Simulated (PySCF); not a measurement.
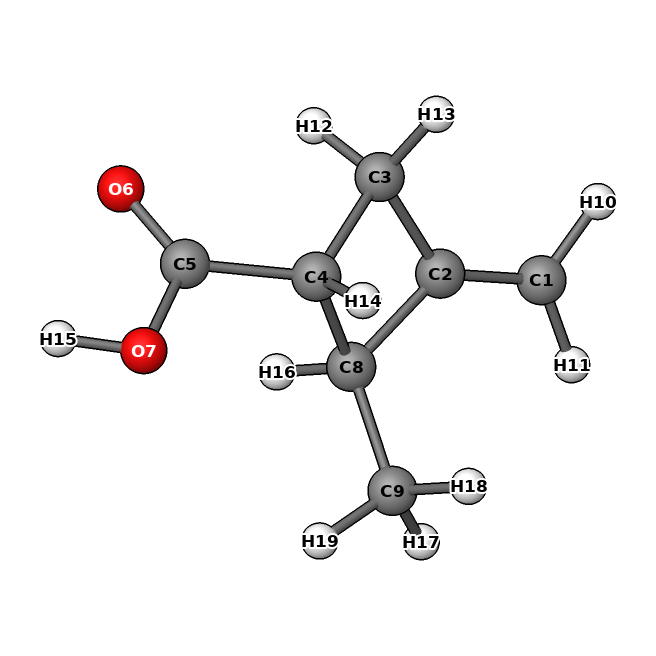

The questions are on isotropic NMR shieldings of the O atoms. The computed structure is the end point of a PBE0-D3(BJ)/def2-SVP optimisation. No frequency run is at hand to confirm it as a minimum. Method: GIAO PBE0/pcSseg-1 NMR shielding, non-relativistic, IEF-PCM dimethylsulfoxide (PySCF 2.14.0).

List the isotropic NMR shieldings of the O atoms.

| atom | σ (ppm) |
| --- | --- |
| O6 | −63.1 |
| O7 | 123.7 |

Cost: the PBE0/pcSseg-1 NMR shielding run behind this (19 atoms in its input) took 93 s (wall time) on one thread (processor not recorded).
